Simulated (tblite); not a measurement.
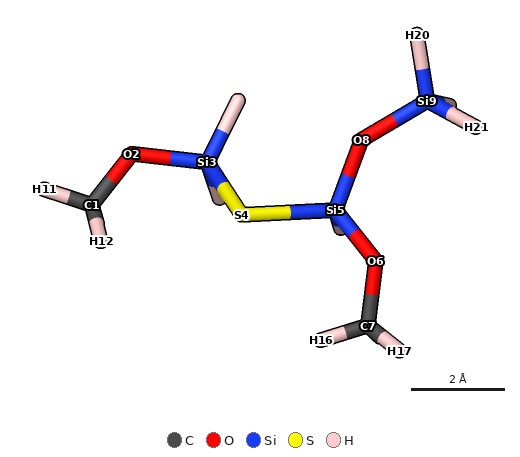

The starting structure (stick view, seen at a tilt; atoms are numbered from 1 in the order of the input).

# C₂H₁₂O₃SSi₃: geometry relaxation (part 1 of 2)

C₂H₁₂O₃SSi₃, SMILES CO[SiH2]S[Si@H](OC)O[SiH3], computed with GFN2-xTB geometry optimisation, gas phase (tblite 0.8.0).

### Input
```
{"job": {"xc": "GFN2-xTB", "basis": "xTB", "kind": "relax"}, "charge": 0, "multiplicity": 1}
C      4.217000     0.514300     0.488900
O      3.348800    -0.387000     1.153900
Si     1.864400    -0.716300     0.524700
S      0.618400     0.997200     0.817000
Si    -1.098300     0.092000    -0.038000
O     -2.228800     1.284400    -0.303900
C     -2.009500     2.222500    -1.349500
O     -1.683000    -1.032400     0.996100
Si    -2.959500    -2.083000     1.090700
H      4.423300     0.177900    -0.525100
H      5.151800     0.560800     1.036300
H      3.781000     1.524200     0.472100
H      1.280200    -1.904100     1.198200
H      2.004300    -0.958700    -0.936400
H     -0.758100    -0.515500    -1.344400
H     -1.124300     2.834000    -1.148000
H     -2.874500     2.891900    -1.380800
H     -1.930600     1.714900    -2.318300
H     -2.959000    -2.964300    -0.093200
H     -2.826500    -2.911200     2.315000
H     -4.246100    -1.324700     1.140600
```

The first line tells a small driver script what to run in tblite; the rest is the geometry in Å.

Launch command:
```bash
OMP_NUM_THREADS=1 python <driver script> task.json out
```

### Output
```
step      E/eV     max force
  0    -851.24335    1.244
  1    -851.32378    0.590
  2    -851.37693    0.471
  3    -851.39717    0.343
  4    -851.42074    0.322
  5    -851.43354    0.289
  6    -851.45620    0.378
  7    -851.47452    0.332
  8    -851.48895    0.224
  9    -851.49782    0.180
 10    -851.50590    0.238
 11    -851.51509    0.313
 12    -851.52540    0.273
 13    -851.53305    0.170
 14    -851.53768    0.150
 15    -851.54197    0.186
 16    -851.54800    0.196
 17    -851.55478    0.183
 18    -851.56052    0.153
 19    -851.56473    0.120
 20    -851.56832    0.128
 21    -851.57279    0.152
 22    -851.57820    0.185
 23    -851.58285    0.167
 24    -851.58668    0.121
 25    -851.59056    0.141
 26    -851.59401    0.138
 27    -851.59717    0.112
 28    -851.60030    0.163
 29    -851.60350    0.167
 30    -851.60667    0.125
 31    -851.60906    0.108
 32    -851.61064    0.088
 33    -851.61227    0.122
 34    -851.61412    0.132
 35    -851.61585    0.099
 36    -851.61764    0.092
 37    -851.61974    0.123
 38    -851.62217    0.170
 39    -851.62518    0.179
 40    -851.62873    0.131
 41    -851.63212    0.134
 42    -851.63501    0.154
 43    -851.63767    0.118
 44    -851.64050    0.142
 45    -851.64321    0.131
 46    -851.64606    0.098
 47    -851.64798    0.108
 48    -851.65002    0.090
 49    -851.65191    0.090
 50    -851.65419    0.091
 51    -851.65686    0.114
 52    -851.65990    0.140
 53    -851.66262    0.172
 54    -851.66518    0.154
 55    -851.66727    0.110
 56    -851.66955    0.101
 57    -851.67106    0.101
 58    -851.67298    0.094
 59    -851.67477    0.093
 60    -851.67650    0.081
 61    -851.67778    0.080
 62    -851.67869    0.060
 63    -851.67919    0.116
 64    -851.68009    0.071
 65    -851.68095    0.075
 66    -851.68222    0.082
 67    -851.68317    0.095
 68    -851.68459    0.093
 69    -851.68574    0.077
 70    -851.68698    0.067
 71    -851.68820    0.080
 72    -851.68950    0.070
 73    -851.69075    0.086
 74    -851.69196    0.086
 75    -851.69324    0.095
 76    -851.69464    0.107
 77    -851.69608    0.083
 78    -851.69751    0.091
 79    -851.69904    0.088
 80    -851.70050    0.106
 81    -851.70185    0.091
 82    -851.70323    0.060
 83    -851.70440    0.063
 84    -851.70501    0.064
 85    -851.70607    0.063
 86    -851.70687    0.056
 87    -851.70774    0.063
 88    -851.70843    0.073
 89    -851.70906    0.054
 90    -851.70958    0.050
 91    -851.71011    0.049
 92    -851.71062    0.062
 93    -851.71124    0.059
 94    -851.71199    0.055
 95    -851.71282    0.056
 96    -851.71356    0.061
 97    -851.71426    0.056
 98    -851.71502    0.084
 99    -851.71602    0.094
100    -851.71704    0.099
101    -851.71827    0.082
102    -851.71932    0.070
103    -851.72024    0.060
104    -851.72091    0.077
105    -851.72171    0.091
106    -851.72234    0.056
107    -851.72305    0.057
108    -851.72369    0.054
109    -851.72422    0.049
110    -851.72454    0.046
111    -851.72484    0.043
112    -851.72522    0.050
113    -851.72564    0.055
114    -851.72600    0.040
115    -851.72600    0.040
116    -851.72616    0.029
117    -851.72639    0.028
118    -851.72649    0.033
119    -851.72666    0.023
120    -851.72675    0.022
121    -851.72685    0.023
122    -851.72697    0.037
123    -851.72711    0.039
124    -851.72721    0.024
125    -851.72728    0.018
126    -851.72736    0.022
127    -851.72747    0.032
128    -851.72762    0.035
129    -851.72778    0.033
130    -851.72793    0.027
131    -851.72808    0.029
132    -851.72829    0.042
133    -851.72855    0.051
134    -851.72882    0.047
135    -851.72908    0.047
136    -851.72934    0.053
137    -851.72961    0.049
138    -851.72988    0.040
139    -851.73013    0.049
140    -851.73034    0.046
141    -851.73049    0.034
142    -851.73059    0.023
143    -851.73067    0.028
144    -851.73075    0.036
145    -851.73086    0.033
146    -851.73097    0.021
147    -851.73107    0.019
148    -851.73114    0.020
149    -851.73120    0.022
150    -851.73126    0.020
151    -851.73133    0.019
152    -851.73140    0.018
153    -851.73147    0.025
154    -851.73156    0.024
155    -851.73164    0.019
156    -851.73170    0.017
157    -851.73174    0.016
158    -851.73178    0.016
159    -851.73184    0.018
160    -851.73192    0.022
161    -851.73199    0.023
162    -851.73206    0.022
163    -851.73212    0.020
164    -851.73217    0.014
165    -851.73221    0.014
166    -851.73224    0.013
167    -851.73228    0.015
168    -851.73232    0.016
169    -851.73235    0.013
170    -851.73239    0.015
171    -851.73241    0.015
172    -851.73244    0.010
173    -851.73245    0.010
174    -851.73247    0.010
175    -851.73249    0.012
176    -851.73251    0.013
177    -851.73253    0.009
178    -851.73254    0.006
179    -851.73255    0.008
180    -851.73256    0.008
181    -851.73257    0.009
182    -851.73259    0.011
183    -851.73262    0.012
184    -851.73265    0.012
185    -851.73267    0.012
186    -851.73270    0.013
187    -851.73274    0.015
188    -851.73278    0.014
189    -851.73283    0.020
190    -851.73288    0.020
191    -851.73296    0.020
192    -851.73306    0.024
193    -851.73317    0.024
194    -851.73327    0.025
195    -851.73338    0.020
196    -851.73348    0.022
197    -851.73359    0.025
198    -851.73367    0.020
199    -851.73372    0.018
200    -851.73377    0.019
201    -851.73383    0.018
202    -851.73391    0.023
203    -851.73396    0.023
204    -851.73400    0.011
205    -851.73403    0.010
206    -851.73405    0.013
207    -851.73410    0.018
208    -851.73416    0.020
209    -851.73424    0.022
210    -851.73432    0.027
211    -851.73442    0.025
212    -851.73457    0.036
213    -851.73473    0.034
214    -851.73488    0.027
215    -851.73498    0.023
216    -851.73507    0.026
217    -851.73520    0.038
218    -851.73524    0.041
219    -851.73537    0.035
220    -851.73548    0.022
221    -851.73554    0.018
222    -851.73566    0.023
223    -851.73574    0.027
224    -851.73588    0.030
225    -851.73600    0.023
226    -851.73612    0.024
227    -851.73624    0.027
228    -851.73635    0.031
229    -851.73652    0.025
230    -851.73667    0.022
231    -851.73687    0.034
232    -851.73697    0.036
233    -851.73723    0.036
234    -851.73761    0.047
235    -851.73794    0.044
236    -851.73841    0.062
237    -851.73885    0.067
238    -851.73610    0.207
239    -851.73941    0.043
240    -851.73962    0.030
241    -851.74018    0.046
242    -851.74036    0.038
243    -851.74076    0.028
244    -851.74096    0.036
245    -851.74112    0.026
246    -851.74121    0.020
247    -851.74128    0.017
248    -851.74132    0.016
249    -851.74137    0.017
250    -851.74144    0.018
251    -851.74153    0.018
252    -851.74159    0.015
253    -851.74163    0.013
254    -851.74168    0.012
255    -851.74174    0.015
256    -851.74179    0.013
257    -851.74184    0.016
258    -851.74189    0.018
259    -851.74198    0.025
260    -851.74211    0.035
261    -851.74227    0.027
262    -851.74243    0.038
263    -851.74258    0.030
264    -851.74271    0.032
265    -851.74289    0.033
266    -851.74303    0.026
267    -851.74318    0.023
268    -851.74330    0.024
269    -851.74343    0.022
270    -851.74355    0.028
271    -851.74366    0.022
272    -851.74376    0.022
273    -851.74385    0.022
274    -851.74397    0.019
275    -851.74407    0.025
276    -851.74419    0.033
277    -851.74428    0.030
278    -851.74438    0.025
279    -851.74448    0.024
280    -851.74457    0.022
281    -851.74464    0.025
282    -851.74469    0.018
283    -851.74475    0.016
284    -851.74484    0.014
285    -851.74489    0.018
286    -851.74492    0.010
287    -851.74494    0.009
288    -851.74495    0.009
289    -851.74497    0.008
290    -851.74498    0.007
291    -851.74499    0.008
292    -851.74501    0.010
293    -851.74504    0.009
294    -851.74506    0.010
295    -851.74508    0.009
296    -851.74509    0.008
297    -851.74510    0.008
298    -851.74511    0.008
299    -851.74512    0.008
300    -851.74514    0.007
301    -851.74515    0.006
302    -851.74516    0.006
303    -851.74516    0.005
304    -851.74517    0.006
305    -851.74518    0.006
306    -851.74518    0.006
307    -851.74519    0.005
308    -851.74519    0.004
309    -851.74519    0.005
310    -851.74520    0.007
311    -851.74521    0.007
312    -851.74521    0.005
313    -851.74522    0.005
314    -851.74522    0.004
315    -851.74522    0.005
316    -851.74523    0.007
317    -851.74524    0.006
318    -851.74524    0.005
319    -851.74525    0.005
320    -851.74526    0.006
321    -851.74526    0.005
322    -851.74527    0.006
323    -851.74527    0.004
324    -851.74528    0.005
325    -851.74528    0.006
326    -851.74529    0.006
327    -851.74529    0.004
```

### Trajectory as extended XYZ (Å, eV, eV/Å), 11 of the 12 frames kept, from step=0 to step=327
```
21
Properties=species:S:1:pos:R:3:forces:R:3 step=0 energy=-851.24335
C     4.2170    0.5143    0.4889   -0.2150   0.1860   0.3320
O     3.3488   -0.3870    1.1539   -0.5490  -0.0480  -0.6640
Si    1.8644   -0.7163    0.5247    0.4360  -0.5090   0.2440
S     0.6184    0.9972    0.8170    0.0690  -0.0560  -0.0690
Si   -1.0983    0.0920   -0.0380   -1.1920   0.3190  -0.0590
O    -2.2288    1.2844   -0.3039    0.9720  -0.7100  -0.3140
C    -2.0095    2.2225   -1.3495   -0.3940   0.0420   0.3070
O    -1.6830   -1.0324    0.9961   -0.2610   0.1600  -0.5990
Si   -2.9595   -2.0830    1.0907   -0.3780   0.1420   0.1180
H     4.4233    0.1779   -0.5251   -0.0700   0.0110  -0.0760
H     5.1518    0.5608    1.0363    0.1130  -0.1150   0.1970
H     3.7810    1.5242    0.4721    0.0480  -0.2750  -0.0880
H     1.2802   -1.9041    1.1982    0.5020   0.5790  -0.1480
H     2.0043   -0.9587   -0.9364   -0.0710   0.0920   0.3700
H    -0.7581   -0.5155   -1.3444   -0.1100   0.0430   0.4260
H    -1.1243    2.8340   -1.1480    0.0030  -0.2550  -0.0750
H    -2.8745    2.8919   -1.3808    0.0110  -0.1490   0.0850
H    -1.9306    1.7149   -2.3183    0.1420   0.0970   0.2280
H    -2.9590   -2.9643   -0.0932    0.1240   0.2150   0.1320
H    -2.8265   -2.9112    2.3150    0.2530   0.4160  -0.3060
H    -4.2461   -1.3247    1.1406    0.5660  -0.1840  -0.0420
21
Properties=species:S:1:pos:R:3:forces:R:3 step=29 energy=-851.60350
C     4.3030    0.5383    0.5475   -0.0480  -0.0660   0.0200
O     3.3995   -0.4531    0.9508   -0.0470  -0.0160   0.0290
Si    1.9009   -0.8183    0.4891   -0.0510   0.0350   0.0190
S     0.6048    0.9044    0.6003    0.0450  -0.1510  -0.0550
Si   -1.1642    0.0300   -0.2170    0.0600   0.0380  -0.0260
O    -2.2632    1.1588   -0.5420   -0.0660  -0.0090   0.0900
C    -2.1061    2.3013   -1.3347   -0.0280  -0.0270   0.0130
O    -1.8117   -0.9652    0.8635    0.0370   0.0250  -0.0630
Si   -3.0041   -2.0486    1.0986    0.0470   0.0210  -0.0110
H     4.6435    0.3427   -0.4728   -0.0290   0.0610   0.0270
H     5.1590    0.4964    1.2237   -0.0400   0.0310  -0.0120
H     3.8366    1.5246    0.5998    0.0380  -0.0330  -0.0360
H     1.5770   -1.8517    1.4559    0.0070   0.0960  -0.0210
H     1.8203   -1.2470   -0.9077    0.0650  -0.0170   0.0060
H    -0.8185   -0.7170   -1.4194    0.0060  -0.0310  -0.0030
H    -1.2242    2.8631   -1.0266    0.0260   0.0190  -0.0080
H    -2.9976    2.9137   -1.2134   -0.0280   0.0450   0.0400
H    -2.0074    2.0188   -2.3837    0.0480   0.0070  -0.0370
H    -2.9746   -2.9529   -0.0522   -0.0320  -0.0280   0.0480
H    -2.6063   -2.6812    2.3512    0.0140  -0.0060  -0.0120
H    -4.2755   -1.3401    1.1850   -0.0210   0.0080  -0.0050
21
Properties=species:S:1:pos:R:3:forces:R:3 step=59 energy=-851.67477
C     4.1868    0.5625    0.6516    0.0180  -0.0070   0.0150
O     3.3353   -0.4600    1.0874   -0.0880   0.0190  -0.0240
Si    1.9250   -0.9608    0.4862   -0.0310  -0.0280  -0.0790
S     0.7331    0.7598   -0.0220    0.0220   0.0170   0.0320
Si   -1.1494   -0.0523   -0.6074   -0.0550  -0.0260  -0.0040
O    -2.2546    1.1196   -0.5979    0.0040  -0.0320   0.0130
C    -2.1476    2.3802   -1.1948    0.0090   0.0160   0.0000
O    -1.6403   -1.1435    0.4614    0.0100  -0.0240   0.0480
Si   -2.8578   -1.9944    1.1248    0.0140   0.0200  -0.0590
H     4.5691    0.3460   -0.3466    0.0060   0.0030  -0.0350
H     5.0201    0.6173    1.3500    0.0390   0.0070   0.0500
H     3.6618    1.5192    0.6332   -0.0310  -0.0270  -0.0280
H     1.4061   -1.7172    1.6042   -0.0230   0.0110   0.0030
H     2.0842   -1.7027   -0.7671   -0.0140   0.0180   0.0520
H    -1.0561   -0.7093   -1.9039    0.0530   0.0250   0.0020
H    -1.2479    2.8891   -0.8463    0.0280   0.0140  -0.0170
H    -3.0276    2.9600   -0.9190   -0.0200  -0.0130   0.0140
H    -2.1005    2.2789   -2.2799   -0.0030   0.0360  -0.0300
H    -3.0846   -3.1097    0.2050   -0.0090  -0.0120   0.0390
H    -2.3040   -2.3897    2.4134    0.0280  -0.0340   0.0310
H    -4.0602   -1.1761    1.2635    0.0410   0.0150  -0.0230
```

Cost: the GFN2-xTB geometry optimisation behind this (21 atoms in its input) took 3.8 s of wall time on one thread of Intel Xeon 6975P-C. The host was shared, so the time is rough.
